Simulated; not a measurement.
Single-point calculation, with input and output: Ni3I

System: Ni3I (Pm-3m, 4 atoms in the cell).
Method: DFT PBE, scalar-relativistic, plane waves, PAW, spin-polarised.

The structure was made by swapping elements on the sites of another compound; it need not be a known phase. It belongs to a series of runs on one base structure; here: Cu3Au (L1_2) type (Pm-3m, No. 221). Figures and captions count atoms from 1; the log counts them from 0 in places.

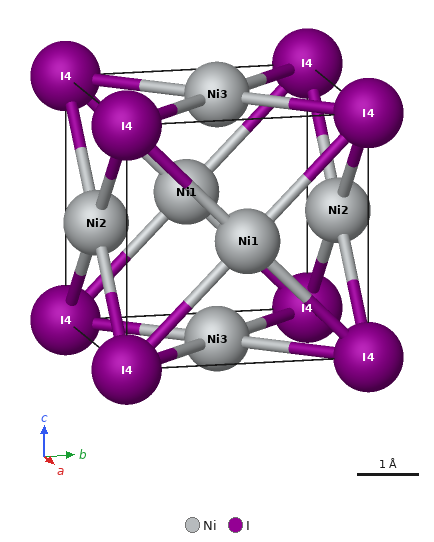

*The input geometry (ball-and-stick view of the cell of the calculation, seen slightly off an axis; atoms are numbered from 1 in the order of the input).*

**Results in brief**

| quantity | value |
| --- | --- |
| outcome | converged |
| space group (tolerance 0.01 Å) | Pm-3m (221) |
| electrons treated | 71 |
| free energy | −25029.0350 eV |
| Fermi energy | 12.999 eV |
| gap on the k-point mesh | none (metallic) |
| net moment of the cell | 1.63 μB |
| integrated absolute moment | 1.85 μB |
| pressure | −14.86 GPa |
| largest force (length of the vector) | under 0.001 eV/Å |
| hardware | 1 thread of Arm Neoverse V1, 24 GiB of memory available, shared host |
| wall time | 8 s |
| peak memory | 0.35 GiB |

**Remarks**

The cell is under a tension of 14.9 GPa at this level, so it is not at its equilibrium volume.

**Input**
```yaml
crystal:
  lattice:
    - [4.1224290113, 0.0, 0.0]
    - [0.0, 4.1224290113, 0.0]
    - [0.0, 0.0, 4.1224290113]
  atoms:
    - { symbol: Ni, position: [0.0, 0.5, 0.5], spin: 2.0 }
    - { symbol: Ni, position: [0.5, 0.0, 0.5], spin: 2.0 }
    - { symbol: Ni, position: [0.5, 0.5, 0.0], spin: 2.0 }
    - { symbol: I, position: [0.0, 0.0, 0.0] }
basis:
  ecutwfc: 420
kpoints:
  mp_grid: { grid: [4, 4, 4] }
hamiltonian:
  xc: pbe
scf:
  occupations: { method: gaussian, width: 0.1 }
  lower_state_search: "off"
output:
  forces: true
  stress: true
  eigenvalues: true
  populations: true
magnetization:
  spin_polarized: true
```

Command:
```bash
dft run input.yaml --threads 1 --pin off --max-ram 2560MiB --backend cpu --events-out ev --progress --plain --runs-dir out
```

**What the program printed**
```
Engine: dft, aarch64-unknown-linux-gnu
Pseudopotentials: kind: paw
Pseudopotential: Ni, paw, valence charge 18, recommended cutoff 420 eV (normal), Ni.paw
Pseudopotential: I, paw, valence charge 17, recommended cutoff 420 eV (normal), I.paw
Functional definition: PBE
  parameter kappa = 0.804
  parameter beta = 0.06672455060314922
  exchange = pbe_x(kappa = kappa, mu = beta*pi^2/3)
  correlation = pbe_c(beta = beta)
Crystal: 4 atoms, lattice volume = 70.058 Å³
Basis set: ecut = 420 eV, 1357 PW (Γ), exchange–correlation on 60×60×60 points (8 copies of the dense FFT grid, shifted against one another)
Bands: 47, of which v1, the nominal top of the filled ones, is band 36 counted from 1 (35 counted from 0)
Symmetry: 48 space group operations
Space group: Pm-3m (ITA 221), of the structure as read, at distance tolerance 4.1e-5 Å
Magnetic group: BNS 221.92 (UNI 1594), of the structure as read, at distance tolerance 4.1e-5 Å
k-points: 10 of 64
Non-local potential: Ni, projectors of the file, l = 0: 3, l = 1: 2, l = 2: 3, l = 3: 1
Non-local potential: I, projectors of the file, l = 0: 2, l = 1: 2, l = 2: 2, l = 3: 2
PAW form: soft (Blöchl's): semilocal exchange-correlation on the pseudo side does not see the compensation charge
PAW one-centre angular grid: Ni, 590 points (default); XC on 64 Gauss nodes
PAW one-centre angular grid: I, 590 points (default); XC on 64 Gauss nodes
Initial density: superposition of atomic densities (chi_scale 0.1, normalization cell, long waves kept (reshape's long-wave potential 0.00 eV rms))
Starting moments: Σ|m| = 6 μB on 3 of 4 sites
Initial wavefunctions: pseudopotential atomic-orbital guess
Functional: x = pbe(κ = 0.804, μ = 0.2195149727645171), c = pbe(β = 0.06672455060314922)
SCF iter   1: F=—  HF=-25043.037044 eV  |F-HF|=—  |Δ(HF+E_count)|=         —  Δρ=3.69e-1 (↑5.58e-2 ↓3.69e-1)  dr2=9.33e1  dr2_m=2.04e1  M=0.108 μB ∫|m|=0.756 μB  β_m=0.30  ethr=3.10e-3  ⟨swp⟩=8.6  Hψ=3785  notcnv=0  defer=6
preconditioner: auto → Resta (q_TF=auto, 2.734 Å⁻¹)  ε∞=6.9  [insulator: Δε(μ)=0.151 eV  Ē_g=11.103 eV  σ=0.100 eV  W_gap=0.51  n_scr=26 (ndim 8)  ℏωp=27.0 eV  f_vac=0.000  D(μ)=1.25/eV (n_scr^D=6)  ε∞_Penn≈6.9]
spin=Collinear: Resta preconditioning applied to the charge; magnetization (m = ρ↑ − ρ↓) channel mixes plain (no charge-response kernel on spin).
SCF iter   2: F=—  HF=-25030.678408 eV  |F-HF|=—  |Δ(HF+E_count)|=    1.24e1  Δρ=1.46e-1 (↑1.46e-1 ↓6.61e-2)  dr2=4.81e0  dr2_m=6.45e0  M=2.326 μB ∫|m|=2.940 μB  β_m=0.30  ethr=3.10e-3  ⟨swp⟩=4.0  Hψ=2448  notcnv=0  defer=86
Mixer restart at iter 2: flushing history
preconditioner: auto → Kerker (q_TF=auto, 2.734 Å⁻¹)  [metal: Δε(μ)=0.043 eV  Ē_g=8.767 eV  σ=0.100 eV  W_gap=0.23  n_scr=26 (ndim 8)  ℏωp=27.0 eV  f_vac=0.000  D(μ)=6.70/eV (n_scr^D=80)]
spin=Collinear: Kerker preconditioning applied to the charge; magnetization (m = ρ↑ − ρ↓) channel mixes plain (no charge-response kernel on spin).
spin-set hold released at iteration 2 (the charge has settled, or the pull on large starting moments outlasts its swing): the magnetisation degrees of freedom join the quasi-Newton model from the next iteration; the mixer history was flushed
SCF iter   3: F=—  HF=-25029.546855 eV  |F-HF|=—  |Δ(HF+E_count)|=    1.13e0  Δρ=1.06e-1 (↑6.84e-2 ↓1.06e-1)  dr2=4.16e0  dr2_m=4.72e0  M=2.135 μB ∫|m|=2.435 μB  β_m=0.49  ethr=3.10e-3  ⟨swp⟩=2.7  Hψ=1940  notcnv=0  defer=76
SCF iter   4: F=—  HF=-25029.200840 eV  |F-HF|=—  |Δ(HF+E_count)|=   3.46e-1  Δρ=5.11e-2 (↑5.11e-2 ↓4.00e-2)  dr2=1.05e0  dr2_m=1.22e0  M=2.189 μB ∫|m|=2.518 μB  β_m=0.71  ethr=3.10e-3  ⟨swp⟩=2.4  Hψ=1260  notcnv=0  defer=81
SCF iter   5: F=—  HF=-25029.056921 eV  |F-HF|=—  |Δ(HF+E_count)|=   1.44e-1  Δρ=1.82e-2 (↑1.82e-2 ↓4.05e-3)  dr2=1.95e-1  dr2_m=4.42e-2  M=1.842 μB ∫|m|=2.156 μB  β_m=0.86  ethr=1.48e-3  ⟨swp⟩=3.0  Hψ=1600  notcnv=0  defer=81
SCF iter   6: F=—  HF=-25029.038872 eV  |F-HF|=—  |Δ(HF+E_count)|=   1.80e-2  Δρ=7.20e-3 (↑2.96e-3 ↓7.20e-3)  dr2=4.93e-2  dr2_m=5.47e-3  M=1.668 μB ∫|m|=1.908 μB  β_m=0.80  ethr=2.75e-4  ⟨swp⟩=2.0  Hψ=1619  notcnv=0  defer=81
SCF iter   7: F=—  HF=-25029.036258 eV  |F-HF|=—  |Δ(HF+E_count)|=   2.61e-3  Δρ=3.80e-3 (↑1.29e-3 ↓3.80e-3)  dr2=1.25e-2  dr2_m=1.57e-3  M=1.633 μB ∫|m|=1.865 μB  β_m=0.90  ethr=6.94e-5  ⟨swp⟩=2.0  Hψ=1254  notcnv=0  defer=81
SCF iter   8: F=—  HF=-25029.035171 eV  |F-HF|=—  |Δ(HF+E_count)|=   1.09e-3  Δρ=6.52e-4 (↑6.52e-4 ↓5.85e-4)  dr2=6.29e-4  dr2_m=5.54e-5  M=1.623 μB ∫|m|=1.851 μB  β_m=0.82  ethr=1.75e-5  ⟨swp⟩=1.4  Hψ=1009  notcnv=0  defer=81
SCF iter   9: F=—  HF=-25029.035040 eV  |F-HF|=—  |Δ(HF+E_count)|=   1.31e-4  Δρ=8.15e-4 (↑2.22e-4 ↓8.15e-4)  dr2=3.79e-4  dr2_m=1.11e-4  M=1.624 μB ∫|m|=1.845 μB  β_m=0.91  ethr=8.85e-7  ⟨swp⟩=2.0  Hψ=1228  notcnv=0  defer=81
SCF iter  10: F=—  HF=-25029.035024 eV  |F-HF|=—  |Δ(HF+E_count)|=   1.58e-5  Δρ=4.10e-4 (↑1.31e-4 ↓4.10e-4)  dr2=5.91e-5  dr2_m=4.22e-5  M=1.624 μB ∫|m|=1.843 μB  β_m=0.96  ethr=5.34e-7  ⟨swp⟩=1.2  Hψ=876  notcnv=0  defer=81
SCF iter  11: F=—  HF=-25029.035014 eV  |F-HF|=—  |Δ(HF+E_count)|=   9.96e-6  Δρ=1.16e-4 (↑1.16e-4 ↓1.02e-4)  dr2=6.32e-7  dr2_m=7.45e-6  M=1.626 μB ∫|m|=1.844 μB  β_m=0.98  ethr=8.32e-8  ⟨swp⟩=1.9  Hψ=1010  notcnv=0  defer=81
SCF iter  12: F=—  HF=-25029.035017 eV  |F-HF|=—  |Δ(HF+E_count)|=   2.46e-6  Δρ=3.72e-5 (↑3.72e-5 ↓3.24e-5)  dr2=1.14e-7  dr2_m=7.39e-7  M=1.630 μB ∫|m|=1.849 μB  β_m=0.98  ethr=1.41e-10  ⟨swp⟩=13.2  Hψ=5282  notcnv=0
iter 13 did not close the SCF: its close was put off for a magnetic moment that had not settled (scf_convergence_deferred on its scf_iter line)
SCF iter  13: F=-25029.035017 eV  HF=-25029.035017 eV  |F-HF|=1.10e-8  |Δ(HF+E_count)|=   1.18e-7  Δρ=1.31e-5 (↑6.80e-6 ↓1.31e-5)  dr2=3.26e-8  dr2_m=5.24e-8  M=1.631 μB ∫|m|=1.850 μB  β_m=0.99  ethr=1.41e-10  ⟨swp⟩=5.0  Hψ=3557  notcnv=0
SCF iter  14: F=-25029.035017 eV  HF=-25029.035017 eV  |F-HF|=1.34e-9  |Δ(HF+E_count)|=   2.87e-8  Δρ=4.01e-6 (↑1.82e-6 ↓4.01e-6)  dr2=5.02e-9  dr2_m=3.45e-9  M=1.631 μB ∫|m|=1.851 μB  ethr=4.59e-11  ⟨swp⟩=2.0  Hψ=2894  notcnv=0
SCF 1 converged in 14 iterations: F = -25029.035017 eV  dr2 = 5.02e-9
  greatest PAW one-centre occupation: 1.002 electrons in one spin orbital (limit 2), on the Ni atom at site 0 (counted from 0), in its partial waves of l = 1
```

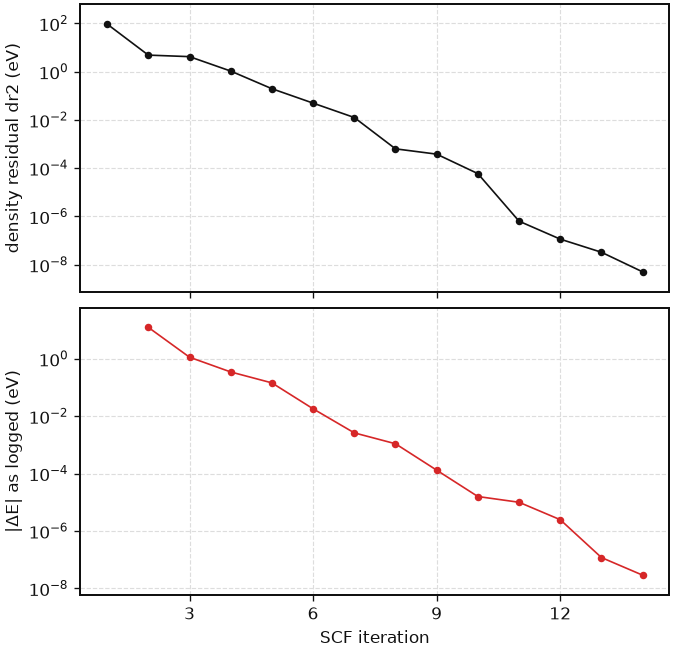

*Convergence of the self-consistent field: density residual dr2 and size of the energy change against the SCF iteration.*

The residual falls at every step.

```
SCF converged after 14 iterations
Magnetization: 1.6312 μB (36.3156 up, 34.6844 down)
Absolute magnetization: 1.8520 μB (∫|ρ↑−ρ↓|, with the PAW one-centre terms)
Spin contamination: 0.0202 ħ² per cell (⟨S²⟩ above its minimum at these occupations)
Per-site moments (μB) at R_I (Å): [(0.550147866931686, 1.2024364724007839), (0.550147866931686, 1.2024364724007839), (0.5501478669316859, 1.2024364724007839), (0.06333442867151715, 1.2024364724007839)]
Free energy (F): -25029.035017 eV
Harris-Foulkes:  -25029.035017 eV  (|F-HF|=1.34e-9)
Internal energy: -25028.978932 eV  (E = F + TS)
E sigma→0 (E₀):  -25029.006974 eV
Entropy (-TS):   -0.056085 eV (-14.021 meV/atom)
Fermi energy:    12.998543 eV
--- Per-component energies (eV) ---
  E_band       = -1392.033239
  E_kinetic    = 1031.988283
  E_local      = -13630.047664  (includes V_loc(G=0)·N_el)
  E_nonlocal   = 1846.175267
  E_hartree    = 5922.041941
  E_xc         = -374.059888
  E_vxc        = -445.294059  (∫ρ·V_xc dr)
  E_paw        = -9730.720692  (= ΣΔE_a)
  E_vpaw       = -2038.944457  (= ΣTr[D̂ρ^β])
  E_aug_tail   = 0.001453  (compensation charges beyond the density's cutoff)
  E_ewald      = -10094.357632
  E_smearing   = -0.056085  (= −TS)
  E_closure    = 0.000000  (closes the sum)
  Σ components = -25029.035017   (vs F -25029.035017, Δ=0.00e0)
--- Forces (eV/Å), atoms counted from 1 ---
  atom   1  Ni     0.00000000    -0.00000000    -0.00000000
  atom   2  Ni     0.00000000    -0.00000000    -0.00000000
  atom   3  Ni     0.00000000    -0.00000000     0.00000000
  atom   4  I     -0.00000000     0.00000000    -0.00000000
  max |Σ_I F_I| component: 1.99e-28 eV/Å
--- Stress (GPa, compression-positive) ---
      -14.858729       0.000000       0.000000
       -0.000000     -14.858729       0.000000
        0.000000       0.000000     -14.858729
  P = ⅓ Tr σ = -14.8587 GPa (-148.587 kbar)
--- Band table (eV; the first three rows and the last of 20) ---
  k-point 0 ↑: bands = ["-89.8208", "-89.8175", "-89.8175", "-50.2644", "-50.2644", "-50.2644", "-50.2188", "-50.2188", "-50.2188", "-50.2186", "-50.2186", "-50.2186", "-34.0630", "-34.0630", "-34.0584", "-34.0584", "-34.0584", "-2.1119", "8.7636", "8.7636", "8.7636", "9.1366", "10.3406", "10.3406", "10.6851", "10.6851", "10.6851", "11.7236", "11.7236", "11.7236", "11.8095", "12.2411", "12.2411", "12.3946", "12.4269", "12.4269", "12.4269", "16.4404", "16.4404", "18.5714", "18.5714", "18.5714", "21.7894", "21.7894", "21.7894", "23.2433", "23.2433"]
  k-point 1 ↑: bands = ["-89.8204", "-89.8179", "-89.8175", "-50.2636", "-50.2636", "-50.2629", "-50.2202", "-50.2195", "-50.2195", "-50.2189", "-50.2187", "-50.2187", "-34.0629", "-34.0625", "-34.0584", "-34.0584", "-34.0584", "-1.9284", "6.6621", "8.6003", "8.6003", "9.9148", "10.6386", "10.7808", "10.9984", "10.9984", "11.0637", "11.6248", "11.9468", "11.9468", "12.0834", "12.2010", "12.2819", "12.3271", "12.3271", "12.4272", "12.6549", "15.9645", "16.5887", "17.5902", "17.5902", "19.2300", "19.7911", "21.1697", "21.1697", "23.3199", "25.3854"]
  k-point 2 ↑: bands = ["-89.8197", "-89.8186", "-89.8175", "-50.2628", "-50.2628", "-50.2614", "-50.2219", "-50.2203", "-50.2203", "-50.2190", "-50.2187", "-50.2187", "-34.0629", "-34.0621", "-34.0585", "-34.0585", "-34.0584", "-1.7221", "5.5633", "8.4713", "8.4713", "10.5093", "10.9074", "11.0747", "11.3591", "11.3591", "11.4617", "11.4950", "11.7293", "11.7293", "11.8820", "11.9302", "12.2701", "12.4275", "12.5644", "12.7590", "12.7590", "15.5219", "16.3747", "16.3747", "16.9162", "18.3367", "22.0614", "22.0614", "23.2719", "23.4119", "23.5207"]
  k-point 9 ↓: bands = ["-89.1510", "-89.1510", "-89.1510", "-49.6005", "-49.6005", "-49.6005", "-49.5875", "-49.5802", "-49.5802", "-49.5802", "-49.5578", "-49.5578", "-34.0480", "-34.0480", "-34.0457", "-34.0457", "-34.0457", "-1.1707", "7.3303", "7.3303", "7.3303", "10.3070", "10.3070", "10.3070", "11.9410", "11.9410", "11.9410", "12.2092", "12.2092", "12.2092", "12.2094", "12.3954", "12.3954", "12.8125", "13.0233", "13.0233", "13.0233", "14.9824", "14.9824", "14.9824", "21.4973", "21.4973", "21.4973", "25.9094", "25.9094", "27.3060", "27.3060"]
--- Löwdin populations: 4 sites ---
  site symbol       q [e]    m [muB]
     0     Ni     17.7757     0.5323
     1     Ni     17.7757     0.5323
     2     Ni     17.7757     0.5323
     3      I     16.8502     0.1083
  spilling = 0.011589 (of n_electrons = 71.000000)
```

**File populations.tsv**
```
# site	symbol	l	j	q_up	q_dn
# orbitals = lowdin
# n_electrons = 71.000000
# spilling = 0.011589
0	Ni	0_3S	-	0.999521	0.999541
0	Ni	0_4S	-	0.402862	0.420374
0	Ni	1_3P	-	2.999661	2.999612
0	Ni	2_3D	-	4.751951	4.202136
1	Ni	0_3S	-	0.999521	0.999541
1	Ni	0_4S	-	0.402862	0.420374
1	Ni	1_3P	-	2.999661	2.999612
1	Ni	2_3D	-	4.751951	4.202136
2	Ni	0_3S	-	0.999521	0.999541
2	Ni	0_4S	-	0.402862	0.420374
2	Ni	1_3P	-	2.999661	2.999612
2	Ni	2_3D	-	4.751951	4.202136
3	I	0_5S	-	0.978799	0.979909
3	I	1_5P	-	2.500773	2.391386
3	I	2_4D	-	4.999663	4.999672
```

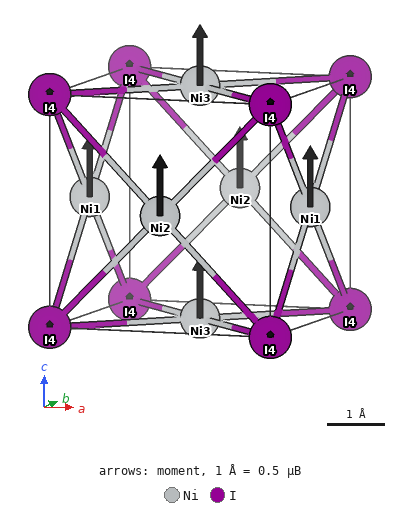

*Magnetic moments of the sites as black arrows (ball-and-stick view of the cell of the calculation, seen slightly off an axis; atoms are numbered from 1 in the order of the input); small moments hardly show. The run is collinear, so the axis drawn is arbitrary.*

Site moments: all 3 Ni atoms (0.55 μB); I4 (0.06 μB). They are counted near the atoms and needn't add up to the moment of the cell.
